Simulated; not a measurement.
# LiV2 in the C11b ordering: lattice stability ahead of a resistivity run

Question: is the lattice of LiV2 in the C11b ordering stable, and if so, what are its coupling constant and resistivity?

Method: DFT LDA, scalar-relativistic, plane waves, PAW.

The structure was built from a prototype and need not be the compound's stable phase.

### Step 1. Set-up

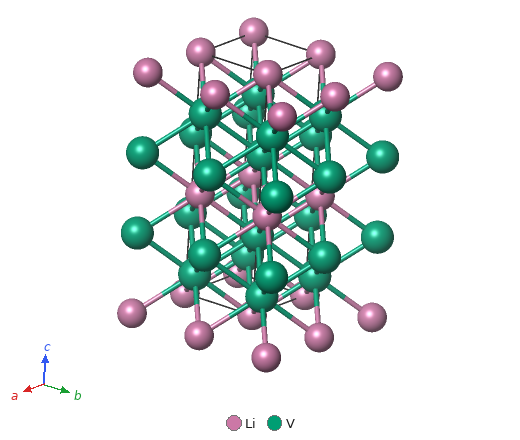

The cell as given, from a free direction (lithium pink, vanadium teal). 2×2×1 cells are drawn. This picture shows the conventional cell, with its axes. Some periodic images of atoms are drawn too.

### Step 2. A first look on a coarse mesh

A single point on a coarse mesh shows the starting pressure, whether the crystal is a metal and what a step costs.

File input.yaml:

```yaml
crystal:
  lattice:
    - [3.1923, 0.0, 0.0]
    - [0.0, 3.1923, 0.0]
    - [1.59615, 1.59615, 4.78844]
  atoms:
    - { symbol: Li, position: [0.0, 0.0, 0.0] }
    - { symbol: V, position: [0.66666667, 0.66666667, 0.66666667] }
    - { symbol: V, position: [0.33333333, 0.33333333, 0.33333333] }
kpoints:
  mp_grid: { grid: [6, 6, 6] }
hamiltonian:
  xc: lda
scf:
  occupations: { method: gaussian, width: 0.1 }
output:
  forces: true
  stress: true
  eigenvalues: true
```

Launch:

```console
> dft run input.yaml --threads 4 --pin off --max-ram 8192MiB --backend cpu --events-out ev --progress --plain --runs-dir out
```

Numbers of over 12 decimals in the logs are rounded to 6 here.

Output:

```text
[the first part of the log is left out]
Entropy (-TS):   -0.031153 eV (-10.384 meV/atom)
Fermi energy:    9.082744 eV
--- Per-component energies (eV) ---
  E_band       = -546.274741
  E_kinetic    = 682.724501
  E_local      = -2693.419392  (includes V_loc(G=0)·N_el)
  E_nonlocal   = -112.655813
  E_hartree    = 1159.865651
  E_xc         = -263.469348
  E_vxc        = -335.961736  (∫ρ·V_xc dr)
  E_paw        = -2140.691717  (= ΣΔE_a)
  E_vpaw       = -406.702311  (= ΣTr[D̂ρ^β])
  E_aug_tail   = 0.000511  (compensation charges beyond the density's cutoff)
  E_ewald      = -2552.859869
  E_core_change = 0.692300  (= ΣΔE_core)
  E_smearing   = -0.031153  (= −TS)
  E_closure    = -0.000000  (closes the sum)
  Σ components = -5919.844330   (vs F -5919.844330, Δ=0.00e0)
--- Forces (eV/Å), atoms counted from 1 ---
  atom   1  Li    -0.00000000     0.00000000     0.00000000
  atom   2  V      0.00000000     0.00000000    -1.78645893
  atom   3  V     -0.00000000     0.00000000     1.78645893
  max |Σ_I F_I| component: 2.79e-30 eV/Å
--- Stress (GPa, compression-positive) ---
      -19.126738      -0.000000      -0.000000
       -0.000000     -19.126738      -0.000000
       -0.000000      -0.000000     -23.563918
  P = ⅓ Tr σ = -20.6058 GPa (-206.058 kbar)
--- Band table (eV; the first three rows and the last of 30) ---
  k-point 0: bands = ["-54.5389", "-54.4540", "-34.6686", "-28.7683", "-28.6768", "-28.6768", "-28.5519", "-28.5054", "-28.5054", "3.6548", "6.9124", "7.5516", "8.6320", "9.3994", "9.4869", "9.4869", "9.7425", "10.1539", "10.1539"]
  k-point 1: bands = ["-54.5380", "-54.4549", "-34.6687", "-28.7598", "-28.6776", "-28.6776", "-28.5606", "-28.5045", "-28.5045", "3.8138", "6.7727", "7.5118", "8.3659", "9.3732", "9.3732", "9.4587", "9.7507", "10.3317", "10.3317"]
  k-point 2: bands = ["-54.5363", "-54.4566", "-34.6688", "-28.7398", "-28.6794", "-28.6794", "-28.5807", "-28.5027", "-28.5027", "4.2415", "6.3010", "7.4386", "7.9337", "9.2230", "9.2230", "9.5714", "9.7675", "10.6209", "10.6209"]
  k-point 29: bands = ["-54.4847", "-54.4814", "-34.6581", "-28.7900", "-28.7878", "-28.6659", "-28.6256", "-28.5421", "-28.5398", "7.2325", "7.4107", "7.7790", "7.9267", "8.6219", "9.2152", "9.6312", "10.8487", "10.9214", "10.9408"]
```

Run time: 0.53 s. Hardware: 4 threads of Arm Neoverse V2, shared host; peak memory 0.31 GiB; 1.5 s of CPU time.

This run has no spin polarisation, although V can carry a moment.

This step gave:

```
pressure          : -20.61 GPa
volume per atom   : 16.27 Å³
metallic on mesh  : yes
gap on the k-mesh : 0 eV
```

The start is at -21 GPa on this mesh and has no gap.

### Step 3. Rough relaxation

Large forces or a large pressure at the start call for a first relaxation with loose thresholds.

Changes to input.yaml since step 2:

```diff
@@ -19 +19,6 @@
   eigenvalues: true
+relax:
+  adjacent_minimum: "off"
+  f_tol: 0.05
+  max_steps: 80
+  cell: { stress_tol: 0.5 }
```

Output:

```text
[...]
Crystal: 3 atoms, lattice volume = 48.798 Å³
Basis set: ecut = 420 eV, 965 PW (Γ)
Bands: 19, of which v1, the nominal top of the filled ones, is band 15 counted from 1 (14 counted from 0)
Symmetry: 16 space group operations
[...]
k-points: 30 of 216
[...]
SCF iter   1: F=—  HF=-5919.855545 eV  |F-HF|=—  |Δ(HF+E_count)|=         —  Δρ=8.23e-3  dr2=2.52e-2  ethr=1.77e-3  ⟨swp⟩=3.4  Hψ=2021  notcnv=0
[...]
SCF iter   7: F=-5919.844330 eV  HF=-5919.844330 eV  |F-HF|=1.85e-8  |Δ(HF+E_count)|=   2.62e-8  Δρ=5.95e-6  dr2=2.33e-8  ethr=3.45e-10  ⟨swp⟩=4.1  Hψ=2055  notcnv=0
SCF 1 converged in 7 iterations: F = -5919.844330 eV  dr2 = 2.33e-8
[...]
relax step   1: F+E_penalty+E_count = -5919.84432954 eV  Δ(F+E_penalty+E_count) = +0.000e0 eV  max|allowed force component| = 1.786e0 eV/Å  Δτ_max = 0.0000 Å  P = -20.606 GPa  Ω = 48.798 Å³  (7 SCF iters, dr2 threshold 1.00e-7 eV, accepted)
Crystal: 3 atoms, lattice volume = 42.859 Å³
Basis set: ecut = 420 eV, 835 PW (Γ)
[...]
iter 1 solved again at ethr=1.89e-3 eV; its pass at ethr=3.10e-3 eV (dr2=5.47e-1 eV) is discarded
[...]
SCF iter   7: F=-5920.825449 eV  HF=-5920.825449 eV  |F-HF|=1.09e-7  |Δ(HF+E_count)|=   9.90e-7  Δρ=1.98e-5  dr2=1.80e-7  ethr=1.03e-9  ⟨swp⟩=2.5  Hψ=2141  notcnv=0
the search or the solves at the SCF's close seem to have found levels that the self-consistency loop had missed (the run counts 1). By its estimate they hold under 1e-12 electrons; where the run keeps them, the occupations were computed again with them
SCF 2 converged in 7 iterations: F = -5920.825449 eV  dr2 = 1.80e-7
relax step   2: F+E_penalty+E_count = -5920.82544885 eV  Δ(F+E_penalty+E_count) = -9.811e-1 eV  max|allowed force component| = 1.267e0 eV/Å  Δτ_max = 0.1147 Å  P = -10.810 GPa  Ω = 42.859 Å³  energy of the carried Pulay correction = +1.685e-3 eV  (7 SCF iters, dr2 threshold 3.00e-7 eV, accepted)
Crystal: 3 atoms, lattice volume = 38.363 Å³
Basis set: ecut = 420 eV, 747 PW (Γ)
SCF iter   1: F=—  HF=-5921.147738 eV  |F-HF|=—  |Δ(HF+E_count)|=         —  Δρ=4.00e-2  dr2=1.12e0  ethr=3.10e-3  ⟨swp⟩=5.8  Hψ=2523  notcnv=0
[...]
SCF iter   8: F=-5920.892753 eV  HF=-5920.892753 eV  |F-HF|=1.95e-8  |Δ(HF+E_count)|=   1.43e-7  Δρ=1.13e-5  dr2=4.79e-8  ethr=1.03e-9  ⟨swp⟩=5.7  Hψ=2179  notcnv=0
SCF 3 converged in 8 iterations: F = -5920.892753 eV  dr2 = 4.79e-8
relax step   3: F+E_penalty+E_count = -5920.89275267 eV  Δ(F+E_penalty+E_count) = -6.730e-2 eV  max|allowed force component| = 1.004e0 eV/Å  Δτ_max = 0.1951 Å  P = +8.873 GPa  Ω = 38.363 Å³  energy of the carried Pulay correction = +3.114e-3 eV  (8 SCF iters, dr2 threshold 3.00e-7 eV, accepted)
[...]
relax step   4: F+E_penalty+E_count = -5921.04922578 eV  Δ(F+E_penalty+E_count) = -1.565e-1 eV  max|allowed force component| = 2.657e-1 eV/Å  Δτ_max = 0.0923 Å  P = -0.257 GPa  Ω = 40.120 Å³  energy of the carried Pulay correction = +2.538e-3 eV  (7 SCF iters, dr2 threshold 3.00e-7 eV, accepted)
[...]
relax step   5: F+E_penalty+E_count = -5921.05347036 eV  Δ(F+E_penalty+E_count) = -4.245e-3 eV  max|allowed force component| = 1.560e-1 eV/Å  Δτ_max = 0.0293 Å  P = -0.946 GPa  Ω = 39.879 Å³  energy of the carried Pulay correction = +2.616e-3 eV  (6 SCF iters, dr2 threshold 3.00e-7 eV, accepted)
[...]
relax step   6: F+E_penalty+E_count = -5921.05568106 eV  Δ(F+E_penalty+E_count) = -2.211e-3 eV  max|allowed force component| = 2.539e-2 eV/Å  Δτ_max = 0.0081 Å  P = -0.084 GPa  Ω = 39.682 Å³  energy of the carried Pulay correction = +2.680e-3 eV  (6 SCF iters, dr2 threshold 3.00e-7 eV, accepted)
[...]
SCF iter   6: F=-5921.054807 eV  HF=-5921.054807 eV  |F-HF|=8.19e-12  |Δ(HF+E_count)|=  4.64e-11  Δρ=1.72e-7  dr2=1.34e-11  ethr=1.00e-12  ⟨swp⟩=1.3  Hψ=1637  notcnv=0
SCF 7 converged in 6 iterations: F = -5921.054807 eV  dr2 = 1.34e-11
relax step   7: F+E_penalty+E_count = -5921.05480734 eV  Δ(F+E_penalty+E_count) = +8.737e-4 eV  max|allowed force component| = 2.553e-2 eV/Å  Δτ_max = 0.0000 Å  P = -0.126 GPa  Ω = 39.682 Å³  stress off target by 3.89e-1 GPa  SCF on the basis re-selected at this cell (its energy is not comparable with the rows above)  (6 SCF iters)
basis re-selected at this cell: Δ(F+E_penalty+E_count) = +8.737e-4 eV, ΔP = -0.042 GPa vs the last step (what re-selecting the basis moved, of the pressure what is left beyond the Pulay correction that the steps carried, after the strain that the cell walked since its last selection, with what the two solves' SCF thresholds leave and, on support functions, any second-order correction that the steps lacked; it is no m [...]
SCF converged after 6 iterations
Free energy (F): -5921.054807 eV
[...]
Internal energy: -5921.039916 eV  (E = F + TS)
E sigma→0 (E₀):  -5921.047362 eV
Entropy (-TS):   -0.014891 eV (-4.964 meV/atom)
Fermi energy:    11.736977 eV
[...]
--- Forces (eV/Å), atoms counted from 1 ---
  atom   1  Li     0.00000000     0.00000000     0.00000000
  atom   2  V      0.00000000    -0.00000000     0.02553420
  atom   3  V     -0.00000000     0.00000000    -0.02553420
  max |Σ_I F_I| component: 6.94e-18 eV/Å
--- Stress (GPa, compression-positive) ---
        0.005700      -0.000000      -0.000000
       -0.000000       0.005700      -0.000000
       -0.000000      -0.000000      -0.389321
  P = ⅓ Tr σ = -0.1260 GPa (-1.260 kbar)
--- Band table (eV; the first three rows and the last of 30) ---
  k-point 0: bands = [... 11 lower, 9.4514, 11.2582, 11.9205, 12.7303, 12.7303, 13.1720, 13.1720, 13.4917]
  k-point 1: bands = [... 11 lower, 9.3546, 11.0694, 11.9249, 12.6422, 12.6422, 13.3300, 13.3300, 13.5495]
  k-point 2: bands = [... 11 lower, 8.9877, 10.6989, 11.9339, 12.5360, 12.5360, 13.5873, 13.5873, 13.6644]
  k-point 29: bands = [... 11 lower, 10.7443, 10.9186, 11.4646, 11.8357, 12.8124, 13.9076, 13.9245, 14.4825]
--- Relaxed structure (6 steps of the walk, 6 accepted, 1 SCFs on fresh bases) ---
  F+E_penalty+E_count = -5921.05480734 eV   max|allowed force component| = 2.553e-2 eV/Å   (the final SCF, on the basis selected at the relaxed cell)
  cell:  # Å, volume = 39.6819 Å³
    - [2.998863, 0, 0]
    - [0, 2.998863, 0]
    - [1.499432, 1.499432, 4.412439]
  atoms:
    - { symbol: Li, position: [0, 0, 0] }
    - { symbol: V, position: [0.687164, 0.687164, 0.625672] }
    - { symbol: V, position: [0.312836, 0.312836, 0.374328] }
```

The job ended after 3.5 s (4 threads; peak memory 0.33 GiB).

Relaxation path:

```csv
step,energy less that of the first step (eV),largest force component (eV/Å),pressure (GPa),volume (Å³)
1,0.0000,1.7865,-20.61,48.80
2,-0.9811,1.2674,-10.81,42.86
3,-1.0484,1.0042,8.87,38.36
4,-1.2049,0.2657,-0.26,40.12
5,-1.2091,0.1560,-0.95,39.88
6,-1.2114,0.0254,-0.08,39.68
7*,-1.2105,0.0255,-0.13,39.68
```

Relaxation steps marked * repeat the geometry before them on a plane-wave basis chosen anew for their cell, so energy and pressure can jump there.

Forces are held to the 16 operations that the run works with; a distortion that breaks them can't arise in this run.

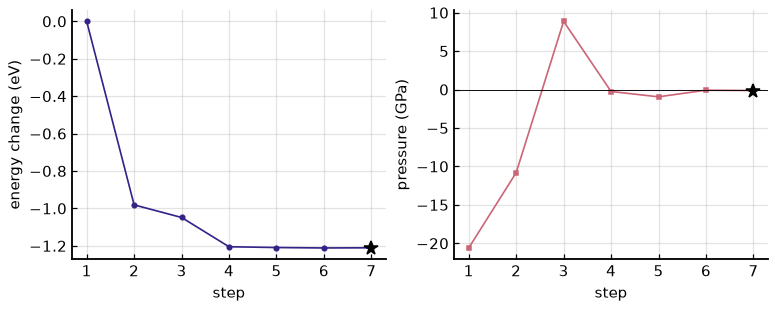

Energy and pressure along the relaxation. Stars mark steps on a basis chosen anew.

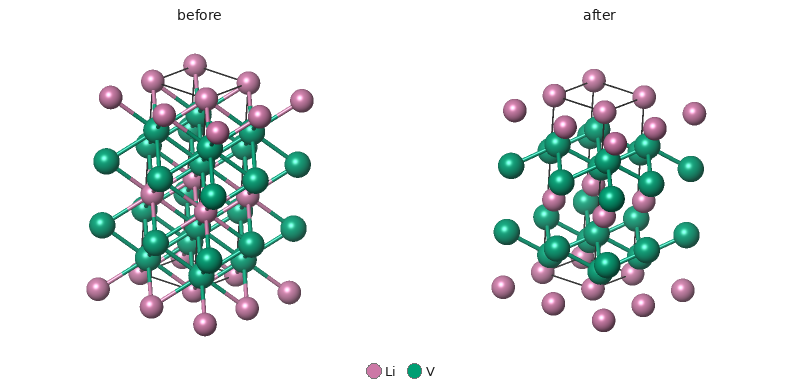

The structure before and after the relaxation, drawn at the same scale.

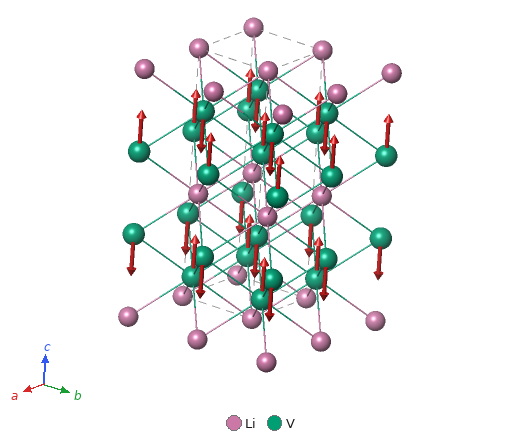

Displacements in the relaxation, exaggerated, measured against the changing cell; the longest in the cell stands for 0.18 Å. 2×2×1 conventional cells are drawn. Some periodic images of atoms are drawn too.

```csv
"conventional cell, symmetrised",before,after,change
a (Å),3.192,2.999,-6.1 %
b (Å),3.192,2.999,-6.1 %
c (Å),9.577,8.825,-7.9 %
volume (Å³/atom),16.27,13.23,-18.7 %
```

The atoms that moved most (Å, as changes of fractional coordinates times the final cell):

```csv
atom,dx,dy,dz,length
V3,0.000,0.000,0.181,0.181
V2,0.000,0.000,-0.181,0.181
```

Final coordinates:

```xyz
3
Lattice="2.9989 0.0000 0.0000 0.0000 2.9989 0.0000 1.4994 1.4994 4.4124" Properties=species:S:1:pos:R:3 pbc="T T T"
Li    0.0000    0.0000    0.0000
V     2.9989    2.9989    2.7607
V     1.4994    1.4994    1.6517
```

This step gave:

```yaml
pressure: -0.1260 GPa
volume_per_atom: 13.23 Å³
```

The largest force is now 0.026 eV/Å and the largest stress component 0.39 GPa.

### Step 4. Relaxation

The structure is brought to rest under this functional.

File input.yaml:

```yaml
crystal:
  lattice:
    - [2.998863041, 0.0, 0.0]
    - [0.0, 2.998863041, 0.0]
    - [1.4994315205, 1.4994315205, 4.4124388404]
  atoms:
    - { symbol: Li, position: [0.0, 0.0, 0.0] }
    - { symbol: V, position: [0.6871637572, 0.6871637572, 0.6256724856] }
    - { symbol: V, position: [0.3128362428, 0.3128362428, 0.3743275144] }
kpoints:
  mp_grid: { grid: [10, 10, 10] }
hamiltonian:
  xc: lda
scf:
  occupations: { method: gaussian, width: 0.1 }
output:
  forces: true
  stress: true
  eigenvalues: true
  write_density: true
  write_potential: true
  elf: true
  volumetric_format: npy
relax:
  adjacent_minimum: "off"
  f_tol: 0.005
  max_steps: 80
  cell: { stress_tol: 0.05 }
```

Output:

```text
[the first part of the log is left out]
  E_paw        = -2143.962523  (= ΣΔE_a)
  E_vpaw       = -412.143425  (= ΣTr[D̂ρ^β])
  E_aug_tail   = 0.000485  (compensation charges beyond the density's cutoff)
  E_ewald      = -2640.947250
  E_core_change = 0.692300  (= ΣΔE_core)
  E_smearing   = -0.014248  (= −TS)
  E_closure    = 0.000000  (closes the sum)
  Σ components = -5921.044398   (vs F -5921.044398, Δ=0.00e0)
--- Forces (eV/Å), atoms counted from 1 ---
  atom   1  Li    -0.00000000    -0.00000000     0.00000000
  atom   2  V      0.00000000     0.00000000     0.00185056
  atom   3  V      0.00000000     0.00000000    -0.00185056
  max |Σ_I F_I| component: 2.17e-19 eV/Å
--- Stress (GPa, compression-positive) ---
       -0.010569       0.000000       0.000000
        0.000000      -0.010569       0.000000
        0.000000       0.000000      -0.016834
  P = ⅓ Tr σ = -0.0127 GPa (-0.127 kbar)
--- Band table (eV; the first three rows and the last of 102) ---
[...]
--- Relaxed structure (5 steps of the walk, 5 accepted, 1 SCFs on fresh bases) ---
[...]
cell:  # Å, volume = 39.4210 Å³
    - [3.009898, 0, 0.0]
    - [0, 3.009898, 0.0]
    - [1.504949, 1.504949, 4.351348]
  atoms:
    - { symbol: Li, position: [0, 0, 0] }
    - { symbol: V, position: [0.686744, 0.686744, 0.626513] }
    - { symbol: V, position: [0.313256, 0.313256, 0.373487] }
```

Elapsed: 7 s, on 4 threads; peak memory 0.39 GiB.

Step by step:

```csv
step,energy less that of the first step (eV),largest force component (eV/Å),pressure (GPa),volume (Å³)
1,0.0000,0.0441,-0.03,39.68
2,-0.0013,0.0057,-0.14,39.64
3,-0.0016,0.0270,0.21,39.40
4,-0.0017,0.0157,0.07,39.43
5,-0.0017,0.0019,-0.01,39.42
6,-0.0017,0.0019,-0.01,39.42
```

The log counts 1 steps on a newly chosen plane-wave basis, not all of them marked here; energy and pressure can jump at such steps.

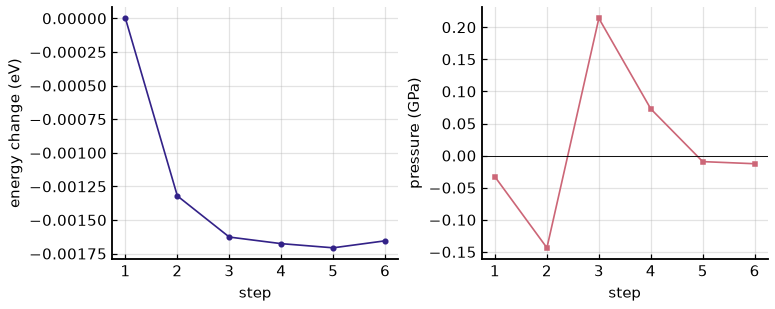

Energy and pressure along the relaxation.

```csv
"conventional cell, symmetrised",before,after,change
a (Å),2.999,3.010,+0.4 %
b (Å),2.999,3.010,+0.4 %
c (Å),8.825,8.703,-1.4 %
volume (Å³/atom),13.23,13.14,-0.7 %
```

Final coordinates:

```xyz
3
Lattice="3.0099 0.0000 0.0000 0.0000 3.0099 0.0000 1.5049 1.5049 4.3513" Properties=species:S:1:pos:R:3 pbc="T T T"
Li    0.0000    0.0000    0.0000
V     3.0099    3.0099    2.7262
V     1.5049    1.5049    1.6252
```

Numbers from this step:

```
pressure        : -0.01266 GPa
volume per atom : 13.14 Å³
```

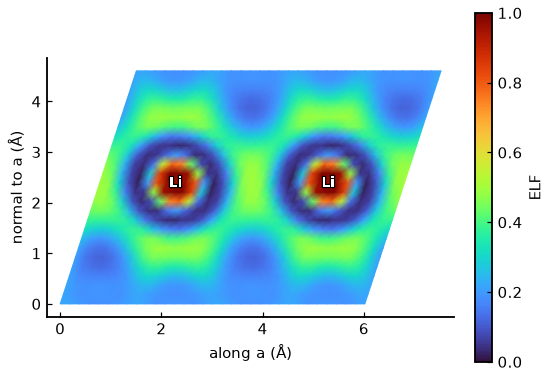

ELF in the ac plane of the cell as run, not the conventional one, at fractional y = 0.000, with atoms of Li within 0.2 Å of it. It is the smooth field of the valence electrons, not physical close to the nuclei. The map starts off the cell's origin, so that atoms lie inside it.

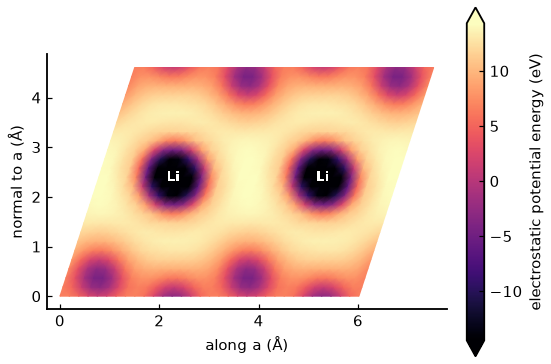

Electrostatic potential energy in the ac plane of the cell as run, not the conventional one, at fractional y = 0.000, with atoms of Li within 0.2 Å of it. With pseudopotentials it is smooth inside the atoms' cores, unlike the true potential. The map starts off the cell's origin, so that atoms lie inside it.

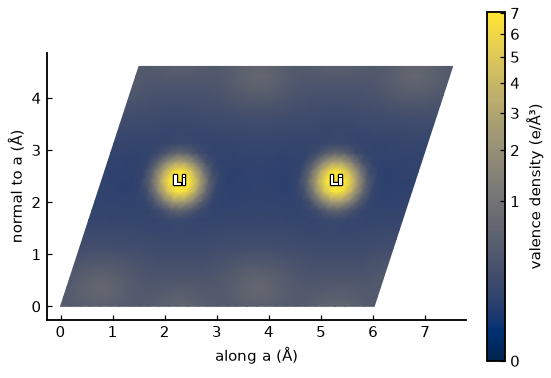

Valence density in the ac plane of the cell as run, not the conventional one, at fractional y = 0.000, with atoms of Li within 0.2 Å of it. It is the smooth field of the valence electrons, not physical close to the nuclei. The map starts off the cell's origin, so that atoms lie inside it. The colour scale is stretched toward low values.

The largest force is now 0.0019 eV/Å and the largest stress component 0.017 GPa.

### Step 5. Tight relaxation

Phonons are second derivatives about the minimum, so the remaining forces must be small: the thresholds are tightened.

File input.yaml:

```yaml
crystal:
  lattice:
    - [3.0098984811, 0.0, 0.0]
    - [0.0, 3.0098984811, 0.0]
    - [1.5049492405, 1.5049492405, 4.351347873]
  atoms:
    - { symbol: Li, position: [0.0, 0.0, 0.0] }
    - { symbol: V, position: [0.6867437486, 0.6867437486, 0.6265125028] }
    - { symbol: V, position: [0.3132562514, 0.3132562514, 0.3734874972] }
kpoints:
  mp_grid: { grid: [10, 10, 10] }
hamiltonian:
  xc: lda
scf:
  occupations: { method: methfessel_paxton, width: 0.2 }
output:
  forces: true
  stress: true
  eigenvalues: true
relax:
  adjacent_minimum: "off"
  f_tol: 0.001
  max_steps: 60
  cell: { stress_tol: 0.01 }
```

Output:

```text
[the first part of the log is left out]
  E_paw        = -2143.958704  (= ΣΔE_a)
  E_vpaw       = -412.137275  (= ΣTr[D̂ρ^β])
  E_aug_tail   = 0.000487  (compensation charges beyond the density's cutoff)
  E_ewald      = -2640.818288
  E_core_change = 0.692300  (= ΣΔE_core)
  E_smearing   = 0.001632  (= −TS)
  E_closure    = -0.000000  (closes the sum)
  Σ components = -5921.037209   (vs F -5921.037209, Δ=0.00e0)
--- Forces (eV/Å), atoms counted from 1 ---
  atom   1  Li     0.00000000     0.00000000     0.00000000
[...]
-0.000000      -0.000000       0.005868
  P = ⅓ Tr σ = 0.0009 GPa (0.009 kbar)
--- Band table (eV; the first three rows and the last of 102) ---
[...]
--- Relaxed structure (3 steps of the walk, 3 accepted, 1 SCFs on fresh bases) ---
[...]
cell:  # Å, volume = 39.4142 Å³
    - [3.008805, 1.0618879280524329e-19, 1.7286602783662575e-11]
    - [1.0618879401910697e-19, 3.008805, 1.728660302437698e-11]
    - [1.504402, 1.504402, 4.353757]
  atoms:
    - { symbol: Li, position: [0, 0, 0] }
    - { symbol: V, position: [0.686712, 0.686712, 0.626576] }
    - { symbol: V, position: [0.313288, 0.313288, 0.373424] }
```

It took 4 s on 4 threads; peak memory 0.38 GiB.

Little changed from the start: no atom moved by 0.005 Å and no cell edge by 0.1 %.

Numbers from this step:

```yaml
pressure: 9.42e-4 GPa
```

The largest force is now 9.7e-4 eV/Å and the largest stress component 0.0059 GPa, small enough for phonons.

(Part 1 of 2 ends here.)

[Logs are printed without paths, hosts, clocks, repeated set-up lines and the standing remarks that a program may print on its own settings, such as how far it seeks lower states.]

[Hosts, paths, dates, database ids (printed as entryN), source tags and the programs' standing remarks are cut or masked in the printed files.]
